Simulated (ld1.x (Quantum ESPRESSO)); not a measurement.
**A TM potential for Ga, from input to tests**

Aim: build the potential from the settings below, then test how well it stands in for the atom: other configurations, scattering, ghost states and the plane-wave cutoff that it needs.

The numbers are computed with ld1.x (Quantum ESPRESSO) 7.5 (PBE, scalar-relativistic, spin-unpolarised reference atom).

### 1 The design

The settings as typed:

```
element                 : gallium (Ga, Z = 31)
type                    : norm-conserving Troullier–Martins (Kleinman–Bylander form)
frozen core             : [Ar] 3d10
valence charge          : 3
reference configuration : 4s2 4p0.5 (charge +0.5)
partial waves           : 4s (bound): rc 1.70 bohr; 4p (bound): rc 2.35 bohr
local potential         : the p channel
core correction         : not asked for
```

An earlier all-electron run gives the scale for the radii.

All-electron outer shells of the reference configuration (PBE, scalar-relativistic, ld1.x):

| shell | level (eV) | outermost node (bohr) | outermost maximum (bohr) |
| --- | --- | --- | --- |
| 3d | -22.99 | – | 0.53 |
| 4s | -12.43 | 0.81 | 1.87 |
| 4p | -5.62 | 0.87 | 2.41 |
| 4d | -0.71 | 1.22 | 6.97 |

### 2 Generation

Ga.in reads:

```
 &input
   title='Ga', zed=31., rel=1, dft='PBE', iswitch=3,
   config='[Ar] 3d10 4s2 4p0.5',
   nld=2, rlderiv=2.55, eminld=-3.0, emaxld=5.0, deld=0.02
 /
 &inputp
   pseudotype=2, tm=.true., lloc=1,
   nlcc=.false.,
   file_pseudopw='Ga.UPF', file_wfcaegen='ae.wfc', file_wfcncgen='nc.wfc', file_beta='beta', file_chi='chi'
 /
2
4S  1  0   2.00   0.00  1.70  1.70  0.0
4P  2  1   0.50   0.00  2.35  2.35  0.0
 &test
   configts(1)='4s2 4p0.5'
 /
```

Started as:

```
ld1.x < Ga.in > Ga.out
```

Output in Ga.out (without the banner and most projector matrices):

```text
     Program LD1 v.7.5
     --------------------------- All-electron run ----------------------------

     Ga
     scalar relativistic calculation

     atomic number is 31.00
     dft =PBE   lsd =0 sic =0 latt =0  beta=0.20 tr2=1.0E-14
     Exchange-correlation= PBE
                           (   1   4   3   4   0   0   0)
     mesh =1205 r(mesh) = 101.09016 a.u. xmin = -7.00 dx = 0.01250
     1 Ry =  13.60569312 eV, c = 137.03599908

     n l     nl                  e(Ry)          e(Ha)          e(eV)
     1 0     1S 1( 2.00)      -752.1721      -376.0860    -10233.8225
     2 0     2S 1( 2.00)       -93.0609       -46.5305     -1266.1581
     2 1     2P 1( 6.00)       -81.0450       -40.5225     -1102.6729
     3 0     3S 1( 2.00)       -11.1691        -5.5845      -151.9629
     3 1     3P 1( 6.00)        -7.5482        -3.7741      -102.6979
     3 2     3D 1(10.00)        -1.6896        -0.8448       -22.9888
     4 0     4S 1( 2.00)        -0.9134        -0.4567       -12.4272
     4 1     4P 1( 0.50)        -0.4132        -0.2066        -5.6219

     final scf error:  5.7E-15 reached in  29 iterations

     Etot =   -3887.729917 Ry,   -1943.864958 Ha,  -52895.260192 eV

     Ekin =    3953.845768 Ry,    1976.922884 Ha,   53794.812178 eV
     Encl =   -9360.492638 Ry,   -4680.246319 Ha, -127355.990318 eV
     Eh   =    1669.688649 Ry,     834.844325 Ha,   22717.271373 eV
     Exc  =    -150.771696 Ry,     -75.385848 Ha,   -2051.353425 eV

     normalization and overlap integrals

     s(1S/1S) =  1.000000  <r> =   0.0486  <r2> =    0.0032  r(max) =   0.0319
     s(2S/2S) =  1.000000  <r> =   0.2178  <r2> =    0.0560  r(max) =   0.1833
     s(2P/2P) =  1.000000  <r> =   0.1907  <r2> =    0.0446  r(max) =   0.1464
     s(3S/3S) =  1.000000  <r> =   0.6518  <r2> =    0.4907  r(max) =   0.5647
     s(3P/3P) =  1.000000  <r> =   0.6792  <r2> =    0.5442  r(max) =   0.5647
     s(3D/3D) =  1.000000  <r> =   0.8094  <r2> =    0.8589  r(max) =   0.5305
     s(4S/4S) =  1.000000  <r> =   2.2812  <r2> =    6.0200  r(max) =   1.8748
     s(4P/4P) =  1.000000  <r> =   3.0942  <r2> =   11.3185  r(max) =   2.4073

     ------------------------ End of All-electron run ------------------------

     --------------------- Generating NC pseudopotential ---------------------

      Generating local pot.: lloc=1, matching radius rcloc =   2.3500

      Wfc   4S  rcut= 1.718  Using Troullier-Martins method

     ------------------- End of pseudopotential generation -------------------

     [... the all-electron block is printed once more ...]


     Computing logarithmic derivative in   2.54666
     Computing logarithmic derivative in   2.54666
     Computing the partial wave expansion
     R is outside the sphere for l=    0 j= 0.00
       no projector for channel:   1

     ---------------------- Testing the pseudopotential ----------------------

     Ga
     scalar relativistic calculation

     atomic number is 31.00   valence charge is  3.00
     dft =PBE   lsd =0 sic =0 latt =0  beta=0.20 tr2=1.0E-14
     mesh =1205 r(mesh) = 101.09016 xmin = -7.00 dx = 0.01250

     n l     nl             e AE (Ry)        e PS (Ry)    De AE-PS (Ry)
     1 0     4S   1( 2.00)       -0.91338       -0.91339        0.00000
     2 1     4P   1( 0.50)       -0.41320       -0.41320        0.00000

     eps = 1.8E-15  iter = 11

     Etot =   -3887.729917 Ry,   -1943.864958 Ha,  -52895.260192 eV
     Etotps =    -4.038814 Ry,      -2.019407 Ha,     -54.950864 eV

     Ekin =       1.301542 Ry,       0.650771 Ha,      17.708384 eV
     Encl =      -6.535934 Ry,      -3.267967 Ha,     -88.925917 eV
     Ehrt =       2.319986 Ry,       1.159993 Ha,      31.565015 eV
     Ecxc =      -1.096929 Ry,      -0.548464 Ha,     -14.924475 eV
     Epseu=      -0.027479 Ry,      -0.013740 Ha,      -0.373871 eV

     ---------------------- End of pseudopotential test ----------------------
```

Run time: 3 s. Hardware: 1 thread, shared host. (Generation and the later configuration tests together.)

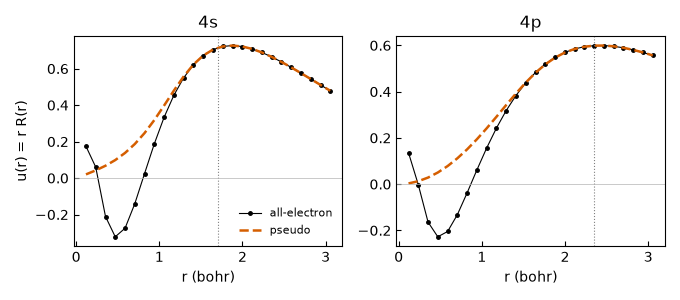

All-electron and pseudo partial waves (4s, 4p), with the matching radii dotted. The curves join 26 sampled radii, too few to resolve the innermost nodes.

### 3 Configuration tests

Ga.test.in reads:

```
 &input
   title='Ga', zed=31., rel=1, dft='PBE', iswitch=2,
   config='[Ar] 3d10 4s2 4p0.5'
 /
 &test
   file_pseudo='Ga.UPF', nconf=8,
   configts(1)='4s2 4p0.5',
   configts(2)='4s2 4p1',
   configts(3)='4s2 4p0',
   configts(4)='4s1 4p0',
   configts(5)='4s2 4p1.3',
   configts(6)='4s1 4p2',
   configts(7)='4s0 4p3',
   configts(8)='4s1 4p1'
 /
```

Started as:

```
ld1.x < Ga.test.in > Ga.test.out
```

Ga.test.out, the pseudopotential blocks:

```text
     ---------------------- Testing the pseudopotential ----------------------

     Ga
     scalar relativistic calculation

     atomic number is 31.00   valence charge is  3.00
     dft =PBE   lsd =0 sic =0 latt =0  beta=0.20 tr2=1.0E-14
     mesh =1205 r(mesh) = 101.09016 xmin = -7.00 dx = 0.01250

     n l     nl             e AE (Ry)        e PS (Ry)    De AE-PS (Ry)
     1 0     4S   1( 2.00)       -0.91338       -0.91339        0.00000
     2 1     4P   1( 0.50)       -0.41320       -0.41320        0.00000

     eps = 2.6E-15  iter = 11

     Etot =   -3887.729917 Ry,   -1943.864958 Ha,  -52895.260192 eV
     Etotps =    -4.038814 Ry,      -2.019407 Ha,     -54.950864 eV

     Ekin =       1.301542 Ry,       0.650771 Ha,      17.708384 eV
     Encl =      -6.535934 Ry,      -3.267967 Ha,     -88.925917 eV
     Ehrt =       2.319986 Ry,       1.159993 Ha,      31.565015 eV
     Ecxc =      -1.096929 Ry,      -0.548464 Ha,     -14.924475 eV
     Epseu=      -0.027479 Ry,      -0.013740 Ha,      -0.373871 eV

     ---------------------- End of pseudopotential test ----------------------

     ---------------------- Testing the pseudopotential ----------------------

     Ga
     scalar relativistic calculation

     atomic number is 31.00   valence charge is  3.00
     dft =PBE   lsd =0 sic =0 latt =0  beta=0.20 tr2=1.0E-14
     mesh =1205 r(mesh) = 101.09016 xmin = -7.00 dx = 0.01250

     n l     nl             e AE (Ry)        e PS (Ry)    De AE-PS (Ry)
     1 0     4S   1( 2.00)       -0.65769       -0.65733       -0.00036
     2 1     4P   1( 1.00)       -0.18956       -0.19021        0.00065

     eps = 1.8E-15  iter = 11

     Etot =   -3887.879138 Ry,   -1943.939569 Ha,  -52897.290452 eV
     Etotps =    -4.188236 Ry,      -2.094118 Ha,     -56.983853 eV
     dEtot_ae =      -0.149221 Ry
     dEtot_ps =      -0.149422 Ry,   Delta E=       0.000201 Ry

     Ekin =       1.454236 Ry,       0.727118 Ha,      19.785893 eV
     Encl =      -7.398392 Ry,      -3.699196 Ha,    -100.660248 eV
     Ehrt =       3.048591 Ry,       1.524296 Ha,      41.478195 eV
     Ecxc =      -1.267476 Ry,      -0.633738 Ha,     -17.244892 eV
     Epseu=      -0.025195 Ry,      -0.012598 Ha,      -0.342801 eV

     ---------------------- End of pseudopotential test ----------------------

     ---------------------- Testing the pseudopotential ----------------------

     Ga
     scalar relativistic calculation

     atomic number is 31.00   valence charge is  3.00
     dft =PBE   lsd =0 sic =0 latt =0  beta=0.20 tr2=1.0E-14
     mesh =1205 r(mesh) = 101.09016 xmin = -7.00 dx = 0.01250

     n l     nl             e AE (Ry)        e PS (Ry)    De AE-PS (Ry)
     1 0     4S   1( 2.00)       -1.20034       -1.20042        0.00008
     2 1     4P   1( 0.00)       -0.66647       -0.66499       -0.00148

     eps = 3.8E-17  iter =  9

     Etot =   -3887.461073 Ry,   -1943.730537 Ha,  -52891.602393 eV
     Etotps =    -3.770251 Ry,      -1.885126 Ha,     -51.296880 eV
     dEtot_ae =       0.268843 Ry
     dEtot_ps =       0.268563 Ry,   Delta E=       0.000280 Ry

     Ekin =       1.069446 Ry,       0.534723 Ha,      14.550553 eV
     Encl =      -5.532988 Ry,      -2.766494 Ha,     -75.280143 eV
     Ehrt =       1.626825 Ry,       0.813413 Ha,      22.134084 eV
     Ecxc =      -0.902799 Ry,      -0.451399 Ha,     -12.283204 eV
     Epseu=      -0.030735 Ry,      -0.015367 Ha,      -0.418169 eV

     ---------------------- End of pseudopotential test ----------------------

     ---------------------- Testing the pseudopotential ----------------------

     Ga
     scalar relativistic calculation

     atomic number is 31.00   valence charge is  3.00
     dft =PBE   lsd =0 sic =0 latt =0  beta=0.20 tr2=1.0E-14
     mesh =1205 r(mesh) = 101.09016 xmin = -7.00 dx = 0.01250

     n l     nl             e AE (Ry)        e PS (Ry)    De AE-PS (Ry)
     1 0     4S   1( 1.00)       -1.91606       -1.90098       -0.01507  !
     2 1     4P   1( 0.00)       -1.30377       -1.29105       -0.01272  !

     eps = 7.5E-15  iter = 20

     Etot =   -3885.908206 Ry,   -1942.954103 Ha,  -52870.474558 eV
     Etotps =    -2.221422 Ry,      -1.110711 Ha,     -30.223983 eV
     dEtot_ae =       1.821710 Ry
     dEtot_ps =       1.817392 Ry,   Delta E=       0.004318 Ry

     Ekin =       0.627930 Ry,       0.313965 Ha,       8.543419 eV
     Encl =      -2.865063 Ry,      -1.432531 Ha,     -38.981168 eV
     Ehrt =       0.431160 Ry,       0.215580 Ha,       5.866234 eV
     Ecxc =      -0.394515 Ry,      -0.197257 Ha,      -5.367648 eV
     Epseu=      -0.020934 Ry,      -0.010467 Ha,      -0.284819 eV

     ---------------------- End of pseudopotential test ----------------------

     ---------------------- Testing the pseudopotential ----------------------

     Ga
     scalar relativistic calculation

     atomic number is 31.00   valence charge is  3.00
     dft =PBE   lsd =0 sic =0 latt =0  beta=0.20 tr2=1.0E-14
     mesh =1205 r(mesh) = 101.09016 xmin = -7.00 dx = 0.01250

     n l     nl             e AE (Ry)        e PS (Ry)    De AE-PS (Ry)
     1 0     4S   1( 2.00)       -0.52577       -0.52514       -0.00063
     2 1     4P   1( 1.30)       -0.07511       -0.07586        0.00075

     eps = 3.2E-15  iter = 18

     Etot =   -3887.918382 Ry,   -1943.959191 Ha,  -52897.824394 eV
     Etotps =    -4.227700 Ry,      -2.113850 Ha,     -57.520783 eV
     dEtot_ae =      -0.188465 Ry
     dEtot_ps =      -0.188886 Ry,   Delta E=       0.000420 Ry

     Ekin =       1.506473 Ry,       0.753236 Ha,      20.496605 eV
     Encl =      -7.827690 Ry,      -3.913845 Ha,    -106.501146 eV
     Ehrt =       3.469111 Ry,       1.734555 Ha,      47.199659 eV
     Ecxc =      -1.351279 Ry,      -0.675640 Ha,     -18.385094 eV
     Epseu=      -0.024314 Ry,      -0.012157 Ha,      -0.330807 eV

     ---------------------- End of pseudopotential test ----------------------

     ---------------------- Testing the pseudopotential ----------------------

     Ga
     scalar relativistic calculation

     atomic number is 31.00   valence charge is  3.00
     dft =PBE   lsd =0 sic =0 latt =0  beta=0.20 tr2=1.0E-14
     mesh =1205 r(mesh) = 101.09016 xmin = -7.00 dx = 0.01250

     n l     nl             e AE (Ry)        e PS (Ry)    De AE-PS (Ry)
     1 0     4S   1( 1.00)       -0.73819       -0.73590       -0.00229
     2 1     4P   1( 2.00)       -0.24611       -0.24765        0.00155

     eps = 1.9E-15  iter = 13

     Etot =   -3887.398627 Ry,   -1943.699314 Ha,  -52890.752772 eV
     Etotps =    -3.709931 Ry,      -1.854965 Ha,     -50.476181 eV
     dEtot_ae =       0.331289 Ry
     dEtot_ps =       0.328883 Ry,   Delta E=       0.002406 Ry

     Ekin =       1.644097 Ry,       0.822048 Ha,      22.369078 eV
     Encl =      -6.984368 Ry,      -3.492184 Ha,     -95.027166 eV
     Ehrt =       2.818444 Ry,       1.409222 Ha,      38.346879 eV
     Ecxc =      -1.174211 Ry,      -0.587106 Ha,     -15.975956 eV
     Epseu=      -0.013892 Ry,      -0.006946 Ha,      -0.189016 eV

     ---------------------- End of pseudopotential test ----------------------

     ---------------------- Testing the pseudopotential ----------------------

     Ga
     scalar relativistic calculation

     atomic number is 31.00   valence charge is  3.00
     dft =PBE   lsd =0 sic =0 latt =0  beta=0.20 tr2=1.0E-14
     mesh =1205 r(mesh) = 101.09016 xmin = -7.00 dx = 0.01250

     n l     nl             e AE (Ry)        e PS (Ry)    De AE-PS (Ry)
     1 0     4S   1( 0.00)       -0.80735       -0.79966       -0.00770  !
     2 1     4P   1( 3.00)       -0.29537       -0.29639        0.00102

     eps = 4.8E-16  iter = 14

     Etot =   -3886.896388 Ry,   -1943.448194 Ha,  -52883.919460 eV
     Etotps =    -3.213727 Ry,      -1.606864 Ha,     -43.724984 eV
     dEtot_ae =       0.833528 Ry
     dEtot_ps =       0.825087 Ry,   Delta E=       0.008441 Ry

     Ekin =       1.861539 Ry,       0.930769 Ha,      25.327525 eV
     Encl =      -6.611998 Ry,      -3.305999 Ha,     -89.960818 eV
     Ehrt =       2.646697 Ry,       1.323349 Ha,      36.010153 eV
     Ecxc =      -1.109965 Ry,      -0.554983 Ha,     -15.101844 eV

     ---------------------- End of pseudopotential test ----------------------

     ---------------------- Testing the pseudopotential ----------------------

     Ga
     scalar relativistic calculation

     atomic number is 31.00   valence charge is  3.00
     dft =PBE   lsd =0 sic =0 latt =0  beta=0.20 tr2=1.0E-14
     mesh =1205 r(mesh) = 101.09016 xmin = -7.00 dx = 0.01250

     n l     nl             e AE (Ry)        e PS (Ry)    De AE-PS (Ry)
     1 0     4S   1( 1.00)       -1.28054       -1.27776       -0.00277
     2 1     4P   1( 1.00)       -0.73071       -0.73149        0.00078

     eps = 6.4E-15  iter = 20

     Etot =   -3886.919219 Ry,   -1943.459609 Ha,  -52884.230082 eV
     Etotps =    -3.229081 Ry,      -1.614540 Ha,     -43.933884 eV
     dEtot_ae =       0.810698 Ry
     dEtot_ps =       0.809733 Ry,   Delta E=       0.000965 Ry

     Ekin =       1.283715 Ry,       0.641858 Ha,      17.465836 eV
     Encl =      -5.141542 Ry,      -2.570771 Ha,     -69.954243 eV
     Ehrt =       1.449848 Ry,       0.724924 Ha,      19.726183 eV
     Ecxc =      -0.804644 Ry,      -0.402322 Ha,     -10.947742 eV
     Epseu=      -0.016458 Ry,      -0.008229 Ha,      -0.223917 eV

     ---------------------- End of pseudopotential test ----------------------
```

Excitation and ionisation energies from 4s2 4p0.5, with the error of the potential.

| valence configuration | charge | ΔE all-electron (eV) | error AE − PS (meV) |
| --- | --- | --- | --- |
| 4s2 4p1 | 0 | -2.030 | +2.7 |
| 4s2 4p0 | +1 | 3.658 | +3.8 |
| 4s1 4p0 | +2 | 24.786 | +59 |
| 4s2 4p1.3 | -0.3 | -2.564 | +5.7 |
| 4s1 4p2 | 0 | 4.507 | +33 |
| 4s0 4p3 | 0 | 11.341 | +115 |
| 4s1 4p1 | +1 | 11.030 | +13 |

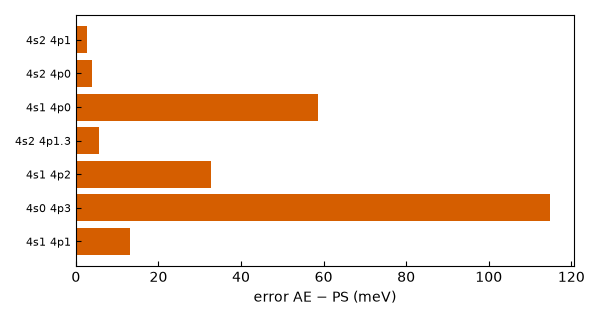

Error of the potential in each test configuration.

### 4 Scattering by logarithmic derivatives

Taken from the files of the generation run. The phase is arctan(r·u′/u) with u = r·R, unwrapped, with energies in Ry. A pole is an energy at which the radial function vanishes at the test radius. The pseudo phase is shifted by a multiple of π to meet the all-electron one at the reference energy. Levels narrower than the energy grid can be missing from the poles. The last column is the largest difference on the grid between −1 and +1 Ry.

| channel | radius (bohr) | reference (Ry) | poles AE | poles PS | window around the reference with phases within 0.05 rad (Ry) | largest difference near zero (rad) |
| --- | --- | --- | --- | --- | --- | --- |
| s | 2.55 | -0.91 | 0.31 | 0.34 | below 2.2 | 0.010 |
| p | 2.55 | -0.41 | 1.43 | 1.38 | below 3.1 | 0.005 |

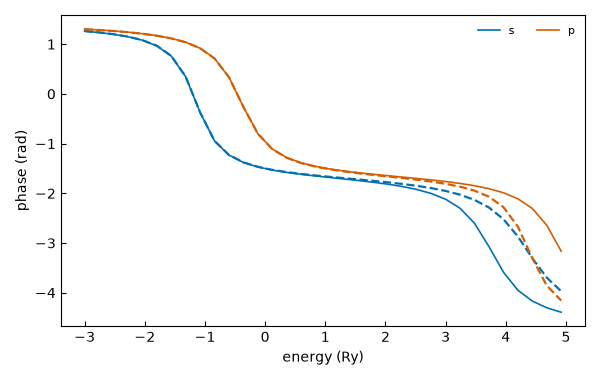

Phases by channel: all-electron solid, pseudo dashed.

### 5 Plane-wave convergence, by spherical Bessel functions

A separate test, outside the generator: the pseudo-atom's Hamiltonian at the reference potential is diagonalised in spherical Bessel functions j_l(qr) that vanish at 20 bohr, with q² up to the cutoff.

All-electron valence levels (Ry): 4s -0.9134, 4p -0.4132. The lowest levels of each channel (Ry) by cutoff; the last column sums, over occupied levels, occupation times the distance from the level at 400 Ry. A positive value is a state of the box, at any cutoff.

```
cutoff (Ry)      s #1     s #2     p #1     d #1    f #1  Σ f·Δε (mRy)
          8  -13.1736  -0.8750  -0.4106  -0.0538  0.0306          78.2
         12  -19.5640  -0.9064  -0.4123  -0.0538  0.0306          14.5
         15  -21.0164  -0.9088  -0.4130  -0.0539  0.0306           9.2
         18  -21.4975  -0.9091  -0.4131  -0.0539  0.0306           8.6
         30  -22.8976  -0.9119  -0.4132  -0.0539  0.0306           3.0
         40  -24.6343  -0.9132  -0.4132  -0.0539  0.0306           0.4
         50  -24.7480  -0.9133  -0.4132  -0.0539  0.0306           0.3
        400  -24.9837  -0.9134  -0.4132  -0.0539  0.0306           0.0
```

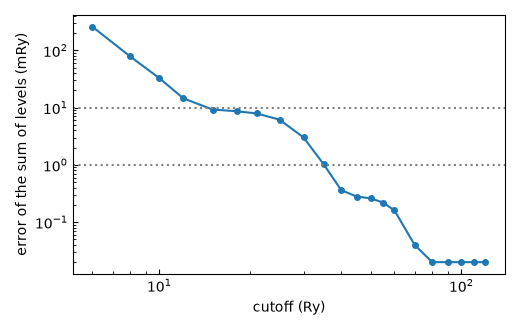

Occupation-weighted error of the valence levels against the cutoff; the dotted lines mark 10 and 1 mRy.

The sum stays within 10 mRy from 15 Ry and within 1 mRy from 40 Ry. The sum leaves out empty levels, which can need more. Ghost test: ghost state, bound below the all-electron valence or empty levels of the same l: s at -339.9 eV.

### 6 Results

| quantity | value |
| --- | --- |
| cutoffs for 10 and 1 mRy, occupied levels | 15 Ry and 40 Ry |
| bound ghosts | s at -339.92 eV |
| largest test error (AE − PS) | +115 meV, for 4s0 4p3 |
| largest phase difference near zero energy, channels read | 0.010 rad |

**Reading.** A bound ghost (s) makes it unfit for use: electrons can fall into a state that the atom doesn't have. By total energies transferability is poor: the largest error is 115 meV on 11.3 eV, for 4s0 4p3. The potential is soft on the atom at that tolerance: the looser tolerance needs 15 Ry. The tighter tolerance needs 40 Ry, and converged work needs a cutoff nearer that. The slowest level is 4s: taken alone it needs 35 Ry to come within 1 mRy, against 12 Ry for 4p. Near zero energy the phases of the channels with partial waves agree within 0.010 rad. These are tests on the free atom; a crystal test is still owed.
